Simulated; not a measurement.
# Phonon sideband

A model of a colour centre with displaced harmonic modes; the modes are chosen for illustration and stand for no material. The left panel shows six vibrations and how strongly an electronic transition excites each, the right one the spectrum that follows at 77 K. The transition without any vibration lies at 6.333 eV (dashed).

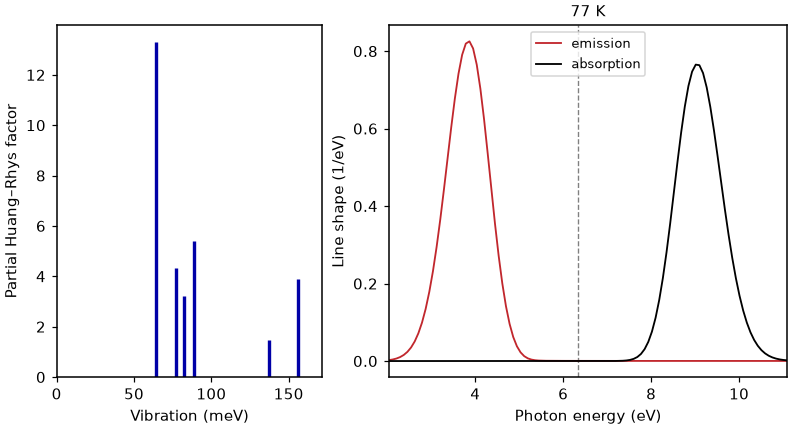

The Huang–Rhys factors add up to 31.62, the mean number of quanta that the transition leaves behind at low temperature. The mode at 64.2 meV carries the largest part of the relaxation energy, which is 2.74 eV in all. At absolute zero the zero-phonon line has a share exp(−31.62) = 1.9 × 10⁻¹⁴ of the line shape, before the factor of the photon energy that emission and absorption add, so the spectrum is all sideband. Emission peaks at 3.868 eV and absorption at 9.014 eV, on either side of the zero-phonon line.

Unless a measurement is named, the values are calculated.

Cost of the run (sum-sidebands (post-processing)): 1.7 s of wall time on 1 thread of Arm Neoverse N1, shared host.
